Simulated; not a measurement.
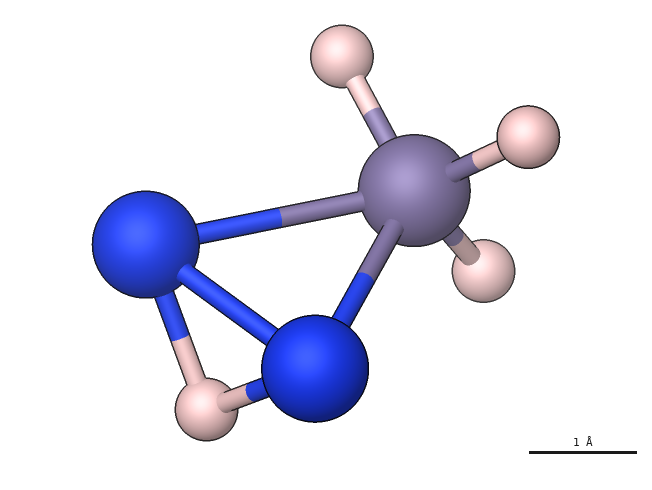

The picture shows a molecular structure as a ball-and-stick model. Colours: silicon blue, germanium purple, hydrogen pink.

The geometry was computed by an optimisation with PBE0-D4/def2-TZVP. No frequency run is at hand to confirm it as a minimum.

Describe the molecule.

Formula GeH4Si2. This geometry has C1 symmetry. Coordination, clear cases only: 2 Si trigonal pyramidal.

The parts below concern this one geometry. Atoms keep their numbers from picture to picture.

## Geometry

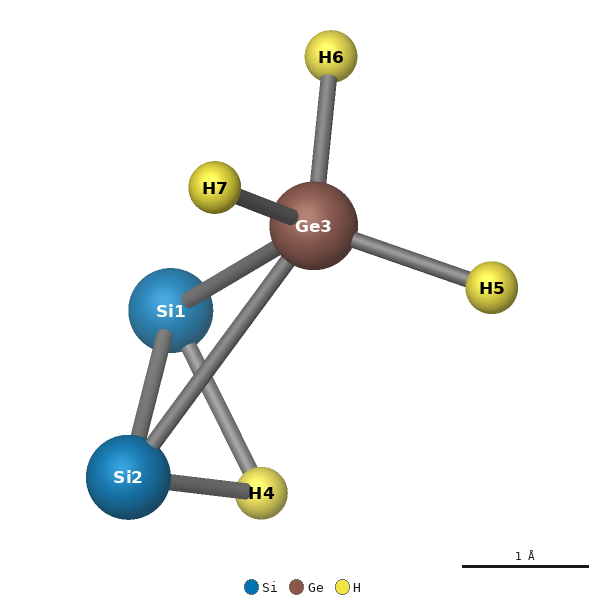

Atoms carry their numbers in the input. No frequency run is at hand to confirm it as a minimum.

What are the angles Si1–Si2–Ge3, Si1–Si2–H4, Si1–Ge3–Si2, Si1–Ge3–H5, Si1–H4–Si2, Si2–Si1–Ge3, Si2–Si1–H4, Si2–Ge3–H5, Ge3–Si1–H4, Ge3–Si2–H4, H5–Ge3–H6, H6–Ge3–H7?

```json
{"angle": "Si1–Si2–Ge3", "degrees": "67.7"}
{"angle": "Si1–Si2–H4", "degrees": "48.8"}
{"angle": "Si1–Ge3–Si2", "degrees": "50.1"}
{"angle": "Si1–Ge3–H5", "degrees": "120.2"}
{"angle": "Si1–H4–Si2", "degrees": "82.3"}
{"angle": "Si2–Si1–Ge3", "degrees": "62.2"}
{"angle": "Si2–Si1–H4", "degrees": "48.9"}
{"angle": "Si2–Ge3–H5", "degrees": "109.4"}
{"angle": "Ge3–Si1–H4", "degrees": "79.0"}
{"angle": "Ge3–Si2–H4", "degrees": "82.6"}
{"angle": "H5–Ge3–H6", "degrees": "107.7"}
{"angle": "H6–Ge3–H7", "degrees": "106.2"}
```

## Electronic properties

No frequency run is at hand to confirm it as a minimum. Level of theory: RKS PBE0-D4/def2-TZVPP.

Computed properties:

- HOMO energy (Kohn–Sham orbital): −6.02 eV
- LUMO energy (Kohn–Sham orbital): −2.02 eV
- HOMO–LUMO gap: 3.99 eV
- dispersion correction: −17.2 kJ/mol

## Charges

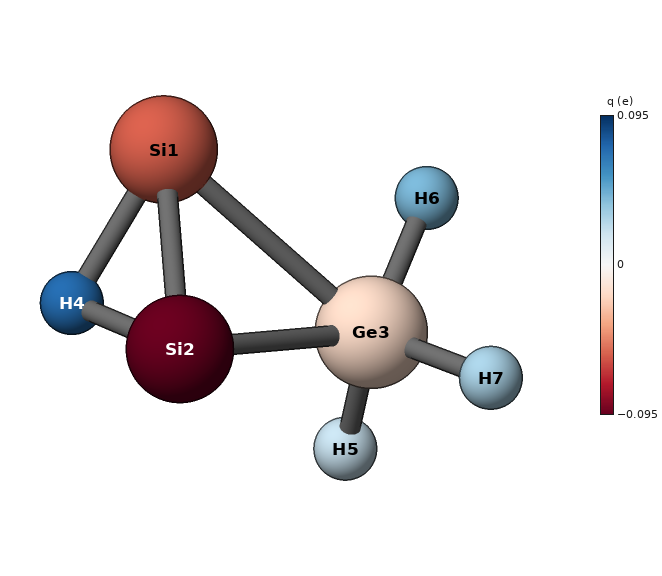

Atoms are coloured by their Mulliken charges. No frequency run is at hand to confirm it as a minimum. Method: RKS PBE0-D4/def2-TZVP.

Give the Mulliken charges atom by atom.

```json
{"atom": "Si1", "value (e)": "−0.06"}
{"atom": "Si2", "value (e)": "−0.09"}
{"atom": "Ge3", "value (e)": "−0.02"}
{"atom": "H4", "value (e)": "0.07"}
{"atom": "H5", "value (e)": "0.02"}
{"atom": "H6", "value (e)": "0.04"}
{"atom": "H7", "value (e)": "0.03"}
```

## Dipole moment

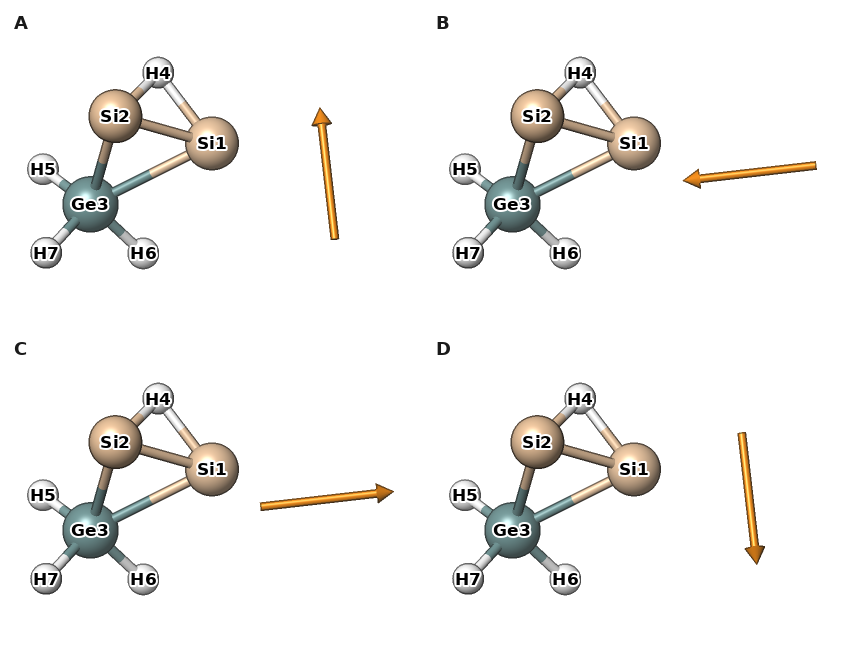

The same molecule four times, each with an arrow. No frequency run is at hand to confirm it as a minimum. Method: RKS PBE0-D4/def2-TZVP.

Question: Which arrow points along the dipole moment, from the negative to the positive end?

Answer: D. The dipole moment is 0.28 D; it points from the side of H4 to the side of H6, H7 (the outermost atoms at the two ends).

Mulliken values depend strongly on the basis set and can even reverse the polarity of a bond.

Wall-clock times with 7 atoms in the input: PBE0-D4/def2-TZVPP, 4 s; PBE0-D4/def2-TZVP, 31 s. They ran on 2 threads of Arm Neoverse V2. Launch command: `dft run in.yaml --threads 2 --pin off --events-out ev --progress --plain --max-ram 4352MiB`. Each time covers all that its run computed. The hosts were shared, so the times are rough. The program was a development build.
